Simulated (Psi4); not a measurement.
**BH₂F: single-point calculation**

System: BH₂F.
Method: CAM-B3LYP/cc-pVDZ, RKS (Psi4 1.11).

The geometry comes from this level: PBE0-D4/def2-TZVP.

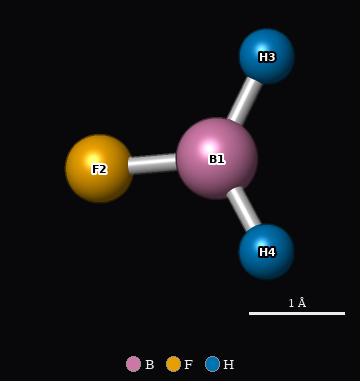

Figure 1. The input geometry (ball-and-stick view, seen at a tilt; atoms are numbered from 1 in the order of the input). Bond lengths as drawn: B–F 1.32 Å and B–H 1.20 Å.

**Input file (bfh2.py)**
```python
import psi4

psi4.set_memory('1600 MB')
psi4.set_num_threads(1)
psi4.core.set_output_file('output.dat', False)

m = psi4.geometry("""
B     -0.027300    -0.004000    -0.030800
F      1.061200    -0.296700     0.649900
H     -1.012500    -0.649100     0.186200
H      0.034200     0.889600    -0.825600
symmetry c1
""")

psi4.set_options({
    'puream': True,
    'scf_type': 'df',
    'dft_radial_points': 99,
    'dft_spherical_points': 590,
    'df_basis_scf': 'def2-universal-jfit',
})

e_tot, wfn = psi4.energy("cam-b3lyp/cc-pVDZ", molecule=m, return_wfn=True)
print(f'cam-b3lyp/cc-pVDZ energy: {e_tot:.10f} Eh')
```

Run as:
```bash
python bfh2.py
```

**What the program printed**
```
=> Loading Basis Set <=

    Name: CC-PVDZ
    Role: ORBITAL
    Keyword: BASIS

         ---------------------------------------------------------
                                   SCF
                              RKS Reference
                        1 Threads,   1525 MiB Core
         ---------------------------------------------------------

  ==> Geometry <==

    Molecular point group: c1
    Full point group: C1

    Geometry (in Angstrom), charge = 0, multiplicity = 1:

       Center              X                  Y                   Z               Mass
    ------------   -----------------  -----------------  -----------------  -----------------
         B           -0.616700893711     0.165828580121    -0.385652607162    11.009305360000
         F            0.471799106289    -0.126871419879     0.295047392838    18.998403162730
         H           -1.601900893711    -0.479271419879    -0.168652607162     1.007825032230
         H           -0.555200893711     1.059428580121    -1.180452607162     1.007825032230

  Running in c1 symmetry.

  Rotational constants: A =      7.45578  B =      1.07051  C =      0.93610 [cm^-1]
  Rotational constants: A = 223518.73916  B =  32093.00117  C =  28063.60596 [MHz]
  Nuclear repulsion =   27.175758468175218

  Charge       = 0
  Multiplicity = 1
  Electrons    = 16
  Nalpha       = 8
  Nbeta        = 8

  ==> Algorithm <==

  SCF Algorithm Type is DF.
  DIIS enabled.
  MOM disabled.
  Fractional occupation disabled.
  Guess Type is SAD.
  Energy threshold   = 1.00e-06
  Density threshold  = 1.00e-06
  Integral threshold = 1.00e-12

  ==> Primary Basis <==

  Basis Set: CC-PVDZ
    Blend: CC-PVDZ
    Number of shells: 18
    Number of basis functions: 38
    Number of Cartesian functions: 40
    Spherical Harmonics?: true
    Max angular momentum: 2

  ==> DFT Potential <==

   => LibXC <=

    Version 7.1.2

   => Composite Functional: CAM-B3LYP <=

    CAM-B3LYP Hyb-GGA Exchange-Correlation Functional

    Deriv               =              1
    GGA                 =           TRUE
    Meta                =          FALSE

    Exchange Hybrid     =           TRUE
    MP2 Hybrid          =          FALSE

   => Exchange Functionals <=

    0.3500         Becke 88 [omega = 0.3300]
    0.4600   Short-range recipe for B88 functional - erf [omega = 0.3300]

   => Exact (HF) Exchange <=

    0.4600            HF,LR [omega = 0.3300]
    0.1900               HF

   => Correlation Functionals <=

    0.1900   Vosko, Wilk & Nusair (VWN5)
    0.8100   Lee, Yang & Parr

   => LibXC Density Thresholds  <==

    XC_HYB_GGA_XC_CAM_B3LYP:  1.00E-14

   => Molecular Quadrature <=

    Radial Scheme          =       TREUTLER
    Pruning Scheme         =           NONE
    Nuclear Scheme         =       TREUTLER

    Blocking Scheme        =         OCTREE
    BS radius alpha        =              1
    Pruning alpha          =              1
    Radial Points          =             99
    Spherical Points       =            590
    Total Points           =         225068
    Total Blocks           =           1662
    Max Points             =            256
    Max Functions          =             38
    Weights Tolerance      =       1.00E-15

   => Loading Basis Set <=

    Name: DEF2-UNIVERSAL-JFIT
    Role: JKFIT
    Keyword: DF_BASIS_SCF

  ==> Integral Setup <==

  DFHelper Memory: AOs need 0.004 GiB; user supplied 0.882 GiB.
  SCF_SUBTYPE=INCORE selected. In-core MEM_DF algorithm will be used.
  Using in-core AOs.

  ==> MemDFJK: Density-Fitted J/K Matrices <==

    J tasked:                   Yes
    K tasked:                   Yes
    wK tasked:                  Yes
    Omega:                3.300E-01
    Memory [MiB]:               903
    Algorithm:                 Core
    Schwarz Cutoff:           1E-12
    Mask sparsity (%):       0.0000
    Fitting Condition:        1E-10

   => Auxiliary Basis Set <=

  Basis Set: DEF2-UNIVERSAL-JFIT
    Blend: DEF2-UNIVERSAL-JFIT
    Number of shells: 40
    Number of basis functions: 120
    Number of Cartesian functions: 146
    Spherical Harmonics?: true
    Max angular momentum: 4

  Cached 100.0% of DFT collocation blocks in 0.235 [GiB].

  Minimum eigenvalue in the overlap matrix is 2.0210063430E-02.
  Reciprocal condition number of the overlap matrix is 5.3646954163E-03.
    Using symmetric orthogonalization.

  ==> Pre-Iterations <==

  SCF Guess: Superposition of Atomic Densities via on-the-fly atomic UHF (no occupation information).

   -------------------------
    Irrep   Nso     Nmo
   -------------------------
     A         38      38
   -------------------------
    Total      38      38
   -------------------------

  ==> Iterations <==

                           Total Energy        Delta E     RMS |[F,P]|

   @DF-RKS iter SAD:  -125.27002192332147   -1.25270e+02   0.00000e+00
   @DF-RKS iter   1:  -125.85501396964246   -5.84992e-01   7.04882e-03 DIIS/ADIIS
   @DF-RKS iter   2:  -125.85055425427298    4.45972e-03   8.28695e-03 DIIS/ADIIS
   @DF-RKS iter   3:  -125.87969666260371   -2.91424e-02   6.24986e-04 DIIS/ADIIS
   @DF-RKS iter   4:  -125.87995557634699   -2.58914e-04   9.39115e-05 DIIS
   @DF-RKS iter   5:  -125.87996140589817   -5.82955e-06   1.32190e-05 DIIS
   @DF-RKS iter   6:  -125.87996154485835   -1.38960e-07   1.22044e-06 DIIS
   @DF-RKS iter   7:  -125.87996154719224   -2.33389e-09   2.24103e-07 DIIS
  Energy and wave function converged.

  ==> Post-Iterations <==

   Electrons on quadrature grid:
      Ntotal   =   15.9999998736 ; deviation = -1.264e-07

    Orbital Energies [Eh]
    ---------------------

    Doubly Occupied:

       1A    -24.790922     2A     -6.899584     3A     -1.305713
       4A     -0.641118     5A     -0.553301     6A     -0.534227
       7A     -0.519321     8A     -0.391474

    Virtual:

       9A      0.007981    10A      0.149159    11A      0.176754
      12A      0.256578    13A      0.283931    14A      0.343507
      15A      0.356076    16A      0.516446    17A      0.661080
      18A      0.676972    19A      0.696766    20A      0.844239
      21A      0.964318    22A      1.111154    23A      1.189535
      24A      1.320470    25A      1.387670    26A      1.431836
      27A      1.617715    28A      1.750457    29A      1.772387
      30A      1.999027    31A      2.148786    32A      2.315195
      33A      2.417475    34A      3.649101    35A      3.682174
      36A      3.789515    37A      3.973649    38A      4.102823

    Final Occupation by Irrep:
              A
    DOCC [     8 ]
    NA   [     8 ]
    NB   [     8 ]

  @DF-RKS Final Energy:  -125.87996154719224

   => Energetics <=

    Nuclear Repulsion Energy =             27.1757584681752178
    One-Electron Energy =                -227.1875867717968447
    Two-Electron Energy =                  85.3048307429279760
    DFT Exchange-Correlation Energy =     -11.1729639864985888
    Empirical Dispersion Energy =           0.0000000000000000
    VV10 Nonlocal Energy =                  0.0000000000000000
    Total Energy =                       -125.8799615471922380

Computation Completed

Properties will be evaluated at   0.000000,   0.000000,   0.000000 [a0]

Properties computed using the SCF density matrix

 Multipole Moments:

 ------------------------------------------------------------------------------------
     Multipole            Electronic (a.u.)      Nuclear  (a.u.)        Total (a.u.)
 ------------------------------------------------------------------------------------

 L = 1.  Multiply by 2.5417464519 to convert [e a0] to [Debye]
 Dipole X            :          1.6784857           -1.8791707           -0.2006849
 Dipole Y            :         -0.4515234            0.5054210            0.0538976
 Dipole Z            :          1.0498779           -1.1752995           -0.1254216
 Magnitude           :                                                    0.2427138

 ------------------------------------------------------------------------------------

	total time  =          3 seconds =       0.05 minutes
```

**Standard output**
```
cam-b3lyp/cc-pVDZ energy: -125.8799615472 Eh
```

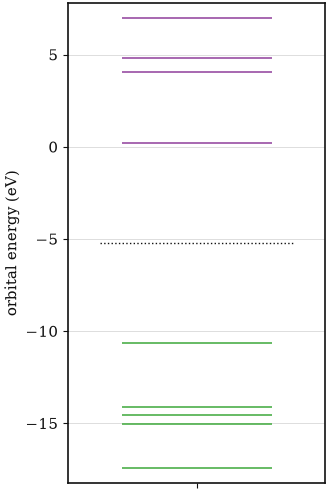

Figure 2. Orbital energies near the frontier; the dotted line parts filled from empty levels, and levels within 0.02 eV of each other stand side by side. Highest filled −10.65 eV, lowest empty 0.22 eV, 10.87 eV apart.

**Key numbers**

| quantity | value |
| --- | --- |
| outcome | converged |
| total energy | −125.879962 hartree |
| basis functions | 38 |
| HOMO | −10.65 eV |
| LUMO | 0.22 eV |
| dipole moment | 0.62 D |
| hardware | 1 thread of AMD EPYC (Zen 5), 16 GiB of memory available, shared host |
| wall time | 3.6 s |
| peak memory | 0.47 GiB |

**Notes**

These settings are looser than, or depart from, a standard set-up, so the numbers are not reference values for this system. Further notes kept with the run: Coulomb fitting set used for exchange.
